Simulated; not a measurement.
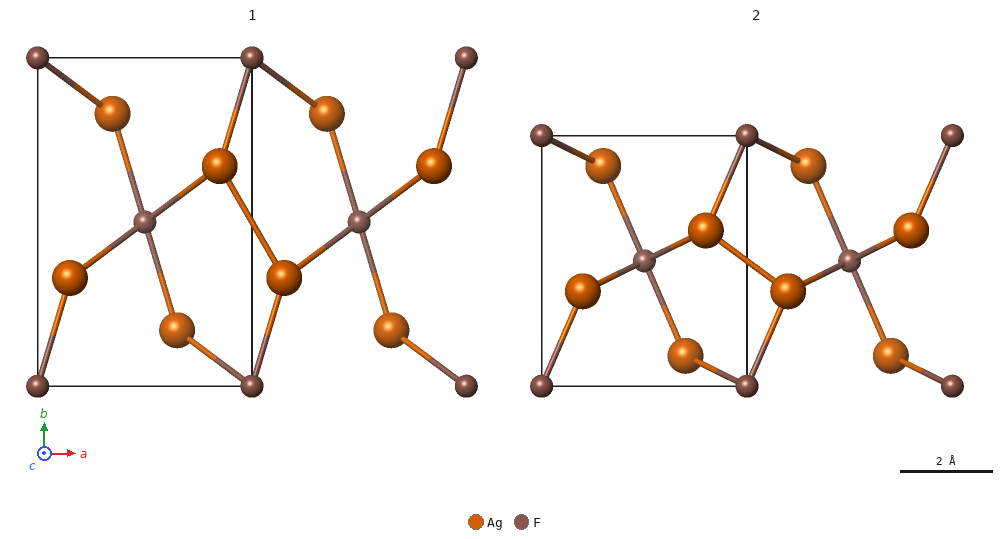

Two geometries of crystalline Ag$_{2}$F (built on the marcasite_58 type) (coarse preliminary run), drawn at one scale. One is the start of a relaxation, the other its converged end. A ball-and-stick model of the cell of the calculation, repeated 2 × 1 × 1 with one cell outlined, seen along the c axis.

The calculation used DFT PBE, scalar-relativistic, plane waves, PAW. (plane-wave cutoff 420 eV; k-point mesh 4 × 4 × 6; occupations gaussian; smearing width 0.1 eV; no spin polarisation; cell and atoms relaxed; force threshold 0.04 eV/Å; at most 70 steps)

> Which geometry has the lower energy?

Structure 1 is the relaxed one. Case: marcasite type (Pnnm, No. 58). After 13 accepted moves (16 points after the start) the energy has fallen by 632 meV per atom. The largest force component goes from 4 to 0.0042 eV/Å. Pressure: 37.59 GPa at the start and −0.01 GPa at the end. The SCF was repeated 3 times at an unchanged geometry on a basis and grid sized afresh for the cell, which shifted the energy by 45.9 meV per atom at most. The largest moves relative to the cell, 0.42 Å, are those of Ag atoms. F stays in place. Cell: a 4.478 → 4.674 Å (+4.4 %), b 5.466 → 7.161 Å (+31.0 %), c 3.412 → 2.959 Å (−13.3 %). Volume +18.6 %. Near-neighbour distances that change, for instance: Ag–Ag 2.232 → 2.816 Å, Ag–F 2.270 → 2.519 Å, Ag–F 2.256 → 2.463 Å. Bond angles that change, for instance: Ag–Ag–F 103.0° → 133.4°, Ag–F–Ag 97.5° → 71.9°, Ag–F–Ag 82.5° → 108.1°. The space group stays Pnnm (No. 58). Cost: 2.9 min on 1 thread of Arm Neoverse V2, on a shared host, peak memory 0.45 GiB.
